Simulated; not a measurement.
**Li6Hf3N (element-swapped structure): how the settings move a single-point run**

Aim: see which settings change the result for Li6Hf3N (element-swapped structure), by how much, and at what cost.

Computed with an electronic-structure code (reference: DFT r2SCAN, plane waves, PAW, scalar-relativistic, no spin polarisation, unless a step's input says otherwise).

### Step 1. The starting structure

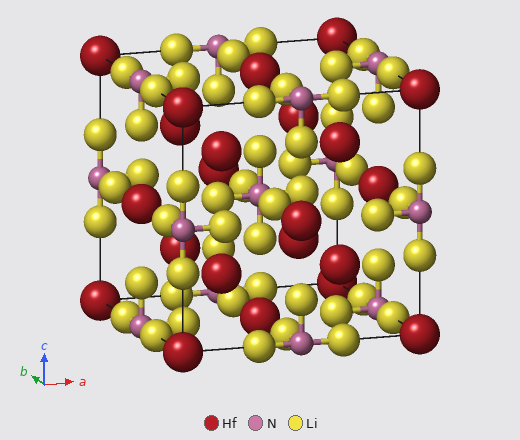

Start, viewed slightly off an axis; hafnium red, nitrogen pink, lithium yellow. Atoms on the faces are drawn again on the opposite ones. The cell drawn here is the conventional one.

Structure file:

```xyz
10
Lattice="0.0000 4.2009 4.2009 4.2009 0.0000 4.2009 4.2009 4.2009 0.0000" Properties=species:S:1:pos:R:3 pbc="T T T"
Hf    0.0000    0.0000    0.0000
Hf    2.1005    2.1005    2.1005
Hf    6.3014    6.3014    6.3014
N     4.2009    4.2009    4.2009
Li    4.2009    5.6956    4.2009
Li    2.7062    4.2009    4.2009
Li    4.2009    2.7062    4.2009
Li    5.6956    4.2009    4.2009
Li    4.2009    4.2009    5.6956
Li    4.2009    4.2009    2.7062
```

### Step 2. The reference run

Input file input.yaml:

```yaml
crystal:
  lattice:
    - [0.0, 4.200901, 4.200901]
    - [4.200901, 0.0, 4.200901]
    - [4.200901, 4.200901, 0.0]
  atoms:
    - { symbol: Hf, position: [0.0, 0.0, 0.0] }
    - { symbol: Hf, position: [0.25, 0.25, 0.25] }
    - { symbol: Hf, position: [0.75, 0.75, 0.75] }
    - { symbol: "N", position: [0.5, 0.5, 0.5] }
    - { symbol: Li, position: [0.6779, 0.3221, 0.6779] }
    - { symbol: Li, position: [0.6779, 0.3221, 0.3221] }
    - { symbol: Li, position: [0.3221, 0.6779, 0.3221] }
    - { symbol: Li, position: [0.3221, 0.6779, 0.6779] }
    - { symbol: Li, position: [0.6779, 0.6779, 0.3221] }
    - { symbol: Li, position: [0.3221, 0.3221, 0.6779] }
  symmetry: { tolerance: 0.0003 }
kpoints:
  mp_grid: { grid: [4, 4, 4], shift: [0, 0, 0] }
magnetization:
  spin_polarized: false
scf:
  occupations: { method: fermi_dirac, width: 0.0129 }
hamiltonian:
  pseudopotentials: { kind: paw }
  xc: r2scan
basis:
  ecutwfc: 500
output:
  forces: true
  stress: true
  eigenvalues: true
```

Command:

```
> dft run input.yaml --threads 1 --pin off --max-ram 2560MiB --backend cpu --events-out ev --progress --plain --runs-dir out
```

The log of the run, shortened:

```text
Warning: RAYON_NUM_THREADS=1 ignored (pool sized by the plan → 1); use --threads N
[...]
Pseudopotentials: kind: paw
Pseudopotential: Hf, paw, valence charge 26, recommended cutoff 500 eV (meta_gga), Hf.paw
Pseudopotential: N, paw, valence charge 5, recommended cutoff 500 eV (meta_gga), N.paw
Pseudopotential: Li, paw, valence charge 3, recommended cutoff 500 eV (meta_gga), Li.paw
Functional definition: r2SCAN
[...]
Crystal: 10 atoms, lattice volume = 148.271 Å³
Basis set: ecut = 500 eV, 3719 PW (Γ), exchange–correlation on 180×180×180 points (64 copies of the dense FFT grid, shifted against one another)
Bands: 61, of which v1, the nominal top of the filled ones, is band 51 counted from 1 (50 counted from 0)
Symmetry: 48 space group operations
Space group: Fm-3m (ITA 225), of the structure as read, at distance tolerance 1.6e-3 Å
k-points: 8 of 64
[...]
SCF iter   1: F=—  HF=-48804.019166 eV  |F-HF|=—  |Δ(HF+E_count)|=         —  Δρ=9.69e-3  dr2=1.74e-1  dr2_τ=4.47e-1  ethr=1.77e-3  ⟨swp⟩=5.6  Hψ=1699  notcnv=0  defer=1
[...]
SCF iter  10: F=-48804.438837 eV  HF=-48804.438837 eV  |F-HF|=2.62e-8  |Δ(HF+E_count)|=   2.26e-7  Δρ=5.18e-6  dr2=2.83e-8  dr2_τ=1.96e-9  ethr=9.90e-11  ⟨swp⟩=6.8  Hψ=1977  notcnv=0
[...]
SCF converged after 10 iterations
Free energy (F): -48804.438837 eV
[...]
E sigma→0 (E₀):  -48804.436829 eV
Entropy (-TS):   -0.004015 eV (-0.402 meV/atom)
Fermi energy:    10.293164 eV
[...]
--- Forces (eV/Å), atoms counted from 1 ---
  atom   1  Hf    -0.00000000    -0.00000000     0.00000000
  atom   2  Hf    -0.00000000     0.00000000     0.00000000
  atom   3  Hf     0.00000000     0.00000000    -0.00000000
  atom   4  N      0.00000000    -0.00000000    -0.00000000
  atom   5  Li     0.00000000     6.54870625     0.00000000
  atom   6  Li    -6.54870625     0.00000000     0.00000000
  atom   7  Li    -0.00000000    -6.54870625    -0.00000000
  atom   8  Li     6.54870625    -0.00000000     0.00000000
[...]
--- Stress (GPa, compression-positive) ---
       18.643486      -0.000000       0.000000
       -0.000000      18.643486       0.000000
       -0.000000       0.000000      18.643486
  P = ⅓ Tr σ = 18.6435 GPa (186.435 kbar)
--- Band table (eV; the first three rows and the last of 8) ---
[...]
```

Wall time 6.3 s (1 thread of Intel Xeon 6975P-C (Granite Rapids), shared host); peak memory 0.88 GiB.

### Step 3. Variant: xc pbe, ecutrho_ratio 9

Changes to input.yaml since step 2:

```diff
@@ -25,5 +25,6 @@
   pseudopotentials: { kind: paw }
-  xc: r2scan
+  xc: pbe
 basis:
   ecutwfc: 500
+  ecutrho_ratio: 9
 output:
```

Command:

```
> dft run input.yaml --threads 1 --pin off --max-ram 2560MiB --backend cpu --events-out ev --progress --plain --runs-dir out
```

The log of the run, shortened:

```text
Warning: RAYON_NUM_THREADS=1 ignored (pool sized by the plan → 1); use --threads N
[...]
Pseudopotentials: kind: paw
Pseudopotential: Hf, paw, valence charge 26, recommended cutoff 420 eV (normal), Hf.paw
Pseudopotential: N, paw, valence charge 5, recommended cutoff 420 eV (normal), N.paw
Pseudopotential: Li, paw, valence charge 3, recommended cutoff 420 eV (normal), Li.paw
Functional definition: PBE
[...]
Crystal: 10 atoms, lattice volume = 148.271 Å³
Basis set: ecut = 500 eV, 3719 PW (Γ), exchange–correlation on 144×144×144 points (8 copies of the dense FFT grid, shifted against one another)
Bands: 61, of which v1, the nominal top of the filled ones, is band 51 counted from 1 (50 counted from 0)
Symmetry: 48 space group operations
Space group: Fm-3m (ITA 225), of the structure as read, at distance tolerance 1.6e-3 Å
k-points: 8 of 64
[...]
SCF converged after 8 iterations
Free energy (F): -48766.056902 eV
[...]
E sigma→0 (E₀):  -48766.054674 eV
Entropy (-TS):   -0.004456 eV (-0.446 meV/atom)
Fermi energy:    10.311146 eV
[...]
--- Forces (eV/Å), atoms counted from 1 ---
  atom   1  Hf    -0.00000000     0.00000000     0.00000000
  atom   2  Hf    -0.00000000     0.00000000     0.00000000
  atom   3  Hf    -0.00000000     0.00000000     0.00000000
  atom   4  N      0.00000000    -0.00000000    -0.00000000
  atom   5  Li     0.00000000     6.50454585     0.00000000
  atom   6  Li    -6.50454585     0.00000000    -0.00000000
  atom   7  Li    -0.00000000    -6.50454585    -0.00000000
  atom   8  Li     6.50454585    -0.00000000    -0.00000000
[...]
--- Stress (GPa, compression-positive) ---
       19.169190       0.000000       0.000000
       -0.000000      19.169190      -0.000000
        0.000000      -0.000000      19.169190
  P = ⅓ Tr σ = 19.1692 GPa (191.692 kbar)
--- Band table (eV; the first three rows and the last of 8) ---
[...]
```

Run time: 4.2 s. Hardware: 1 thread of Intel Xeon 6975P-C (Granite Rapids), shared host; peak memory 0.77 GiB.

Total energies don't compare across a change of functional; the pressure goes from 18.6 to 19.2 GPa and the largest force goes from 6.55 to 6.50 eV/Å. The numerical grids changed too. Cost: 8 SCF cycles against 10, 4.2 s against 6.3 s.

### Step 4. Changing settings: lower_state_search standard

Changes to input.yaml since step 2:

```diff
@@ -23,2 +23,3 @@
   occupations: { method: fermi_dirac, width: 0.0129 }
+  lower_state_search: standard
 hamiltonian:
@@ -32 +33,5 @@
   eigenvalues: true
+  write_density: true
+  write_potential: true
+  elf: true
+  volumetric_format: npy
```

Command:

```
> dft run input.yaml --threads 1 --pin off --max-ram 2560MiB --backend cpu --events-out ev --progress --plain --runs-dir out
```

The log of the run, shortened:

```text
Warning: RAYON_NUM_THREADS=1 ignored (pool sized by the plan → 1); use --threads N
[...]
Pseudopotentials: kind: paw
Pseudopotential: Hf, paw, valence charge 26, recommended cutoff 500 eV (meta_gga), Hf.paw
Pseudopotential: N, paw, valence charge 5, recommended cutoff 500 eV (meta_gga), N.paw
Pseudopotential: Li, paw, valence charge 3, recommended cutoff 500 eV (meta_gga), Li.paw
Functional definition: r2SCAN
[...]
Crystal: 10 atoms, lattice volume = 148.271 Å³
Basis set: ecut = 500 eV, 3719 PW (Γ), exchange–correlation on 180×180×180 points (64 copies of the dense FFT grid, shifted against one another)
Bands: 61, of which v1, the nominal top of the filled ones, is band 51 counted from 1 (50 counted from 0)
Symmetry: 48 space group operations
Space group: Fm-3m (ITA 225), of the structure as read, at distance tolerance 1.6e-3 Å
k-points: 8 of 64
[...]
SCF converged after 10 iterations
Free energy (F): -48804.438837 eV
[...]
E sigma→0 (E₀):  -48804.436829 eV
Entropy (-TS):   -0.004015 eV (-0.402 meV/atom)
Fermi energy:    10.293164 eV
[...]
--- Forces (eV/Å), atoms counted from 1 ---
  atom   1  Hf    -0.00000000     0.00000000    -0.00000000
  atom   2  Hf     0.00000000     0.00000000     0.00000000
  atom   3  Hf    -0.00000000    -0.00000000     0.00000000
  atom   4  N      0.00000000     0.00000000     0.00000000
  atom   5  Li     0.00000000     6.54870718     0.00000000
  atom   6  Li    -6.54870718     0.00000000     0.00000000
  atom   7  Li    -0.00000000    -6.54870718     0.00000000
  atom   8  Li     6.54870718    -0.00000000    -0.00000000
[...]
--- Stress (GPa, compression-positive) ---
       18.643486      -0.000000       0.000000
       -0.000000      18.643486       0.000000
       -0.000000      -0.000000      18.643486
  P = ⅓ Tr σ = 18.6435 GPa (186.435 kbar)
--- Band table (eV; the first three rows and the last of 8) ---
[...]
```

It took 8 s on 1 thread of Intel Xeon 6975P-C (Granite Rapids), shared host; peak memory 0.88 GiB.

The changed input (search for lower states) leaves the energy the same to the digits printed.

### Step 5. Variant: accuracy high

Changes to input.yaml since step 2:

```diff
@@ -32 +32,2 @@
   eigenvalues: true
+accuracy: high
```

Command:

```
> dft run input.yaml --threads 1 --pin off --max-ram 2560MiB --backend cpu --events-out ev --progress --plain --runs-dir out
```

The log of the run, shortened:

```text
Warning: RAYON_NUM_THREADS=1 ignored (pool sized by the plan → 1); use --threads N
[...]
Pseudopotentials: kind: paw
Pseudopotential: Hf, paw, valence charge 26, recommended cutoff 500 eV (meta_gga), Hf.paw
Pseudopotential: N, paw, valence charge 5, recommended cutoff 500 eV (meta_gga), N.paw
Pseudopotential: Li, paw, valence charge 3, recommended cutoff 500 eV (meta_gga), Li.paw
Functional definition: r2SCAN
[...]
Crystal: 10 atoms, lattice volume = 148.271 Å³
Basis set: ecut = 500 eV, 3719 PW (Γ), exchange–correlation on 250×250×250 points (125 copies of the dense FFT grid, shifted against one another)
Bands: 61, of which v1, the nominal top of the filled ones, is band 51 counted from 1 (50 counted from 0)
Symmetry: 48 space group operations
Space group: Fm-3m (ITA 225), of the structure as read, at distance tolerance 1.6e-3 Å
k-points: 8 of 64
[...]
SCF converged after 14 iterations
Free energy (F): -48804.438833 eV
[...]
E sigma→0 (E₀):  -48804.436824 eV
Entropy (-TS):   -0.004018 eV (-0.402 meV/atom)
Fermi energy:    10.293149 eV
[...]
--- Forces (eV/Å), atoms counted from 1 ---
  atom   1  Hf    -0.00000000     0.00000000     0.00000000
  atom   2  Hf    -0.00000000     0.00000000     0.00000000
  atom   3  Hf     0.00000000    -0.00000000    -0.00000000
  atom   4  N      0.00000000    -0.00000000    -0.00000000
  atom   5  Li     0.00000000     6.54858506     0.00000000
  atom   6  Li    -6.54858506     0.00000000     0.00000000
  atom   7  Li    -0.00000000    -6.54858506     0.00000000
  atom   8  Li     6.54858506    -0.00000000    -0.00000000
[...]
--- Stress (GPa, compression-positive) ---
       18.643615      -0.000000      -0.000000
       -0.000000      18.643615       0.000000
        0.000000      -0.000000      18.643615
  P = ⅓ Tr σ = 18.6436 GPa (186.436 kbar)
--- Band table (eV; the first three rows and the last of 8) ---
[...]
```

Run time: 10 s. Hardware: 1 thread of Intel Xeon 6975P-C (Granite Rapids), shared host; peak memory 1.5 GiB.

Changing the accuracy level hardly moves the energy: 0.0 meV/atom. Cost: 14 SCF cycles against 10, 10 s against 6.3 s.

### Step 6. Changed: xc lda, ecutwfc 200 eV, ecutrho_ratio 8

Changes to input.yaml since step 2:

```diff
@@ -25,5 +25,6 @@
   pseudopotentials: { kind: paw }
-  xc: r2scan
+  xc: lda
 basis:
-  ecutwfc: 500
+  ecutwfc: "200 eV"
+  ecutrho_ratio: 8
 output:
```

Command:

```
> dft run input.yaml --threads 1 --pin off --max-ram 2560MiB --backend cpu --events-out ev --progress --plain --runs-dir out
```

The log of the run, shortened:

```text
Warning: basis.ecutwfc = 200 eV is below the records' recommended 420 eV, and the density's cutoff is lower with it unless basis.ecutrho_ratio is high enough to keep the records' density cutoff: compare with a run at a higher cutoff
Warning: basis.ecutrho_ratio = 8 (ecutrho = 1600 eV) is below the records' recommended 1680 eV
Warning: RAYON_NUM_THREADS=1 ignored (pool sized by the plan → 1); use --threads N
[...]
Pseudopotentials: kind: paw
Pseudopotential: Hf, paw, valence charge 26, recommended cutoff 420 eV (normal), Hf.paw
Pseudopotential: N, paw, valence charge 5, recommended cutoff 420 eV (normal), N.paw
Pseudopotential: Li, paw, valence charge 3, recommended cutoff 420 eV (normal), Li.paw
Functional definition: SPW92
[...]
Crystal: 10 atoms, lattice volume = 148.271 Å³
Basis set: ecut = 200 eV, 941 PW (Γ)
Bands: 61, of which v1, the nominal top of the filled ones, is band 51 counted from 1 (50 counted from 0)
Symmetry: 48 space group operations
Space group: Fm-3m (ITA 225), of the structure as read, at distance tolerance 1.6e-3 Å
[...]
SCF iter   8: F=-47982.118509 eV  HF=-47982.118509 eV  |F-HF|=4.91e-9  |Δ(HF+E_count)|=   5.31e-8  Δρ=2.05e-6  dr2=7.68e-9  ethr=9.90e-11  ⟨swp⟩=7.1  Hψ=1575  notcnv=0
[...]
SCF converged after 8 iterations
Free energy (F): -47982.118509 eV
[...]
E sigma→0 (E₀):  -47982.115159 eV
Entropy (-TS):   -0.006701 eV (-0.670 meV/atom)
Fermi energy:    9.964518 eV
[...]
--- Forces (eV/Å), atoms counted from 1 ---
  atom   1  Hf    -0.00000000    -0.00000000     0.00000000
  atom   2  Hf    -0.00000000     0.00000000     0.00000000
  atom   3  Hf     0.00000000     0.00000000     0.00000000
  atom   4  N      0.00000000    -0.00000000     0.00000000
  atom   5  Li     0.00000000     6.56785229     0.00000000
  atom   6  Li    -6.56785229     0.00000000     0.00000000
  atom   7  Li    -0.00000000    -6.56785229    -0.00000000
  atom   8  Li     6.56785229    -0.00000000     0.00000000
[...]
--- Stress (GPa, compression-positive) ---
       12.912623       0.000000       0.000000
        0.000000      12.912623       0.000000
        0.000000      -0.000000      12.912623
  P = ⅓ Tr σ = 12.9126 GPa (129.126 kbar)
--- Band table (eV; the first three rows and the last of 8) ---
[...]
```

Wall time 1.2 s (1 thread of Intel Xeon 6975P-C (Granite Rapids), shared host); peak memory 0.38 GiB.

A change of functional puts the total energy on another scale; the pressure goes from 18.6 to 12.9 GPa. The cutoff and numerical grids changed too. The cutoff is under what these potentials recommend, as the log warns, so basis error is mixed in. Cost: 8 SCF cycles against 10, 1.2 s against 6.3 s.

### Step 7. Comparison

```csv
run,ending,energy change,pressure (GPa),gap (eV),force (eV/Å),cycles,time
reference,converged,0,18.6,0.00,6.55,10,6.3 s
"1: xc pbe, ecutrho_ratio 9",converged,not comparable,19.2,0.00,6.50,8,4.2 s
2: lower_state_search standard,converged,0.0 meV/atom,18.6,0.00,6.55,10,8 s
3: accuracy high,converged,0.0 meV/atom,18.6,0.00,6.55,14,10 s
"4: xc lda, ecutwfc 200 eV, ecutrho_ratio 8",converged,not comparable,12.9,0.00,6.57,8,1.2 s
```

Times don't compare one to one where runs were asked for different outputs or read a saved state (see the inputs); cycles may leave out searches for a lower state.

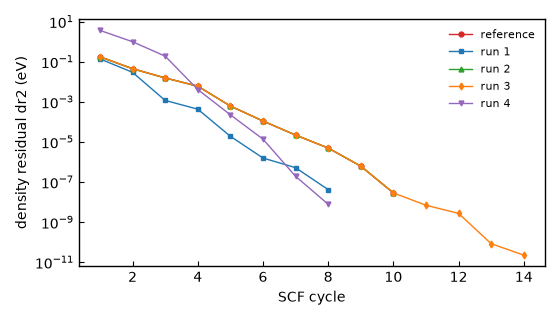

Residual by cycle in the longest SCF loop of each run; runs are numbered as in the table.

Of the converged runs whose energies compare with the reference's, none moves it noticeably. Run 4 ran under the cutoff that the potentials recommend, as the log warns, so basis error is mixed into its values. The structure is not at rest: the sound run finds 19 GPa, so these are no properties of the relaxed crystal. 

The reference is no final answer either: it is run without spin, though an odd electron count or open d shells could carry moments; its mesh is coarse for a cell with so small a gap or none; the structure is made up and not relaxed.
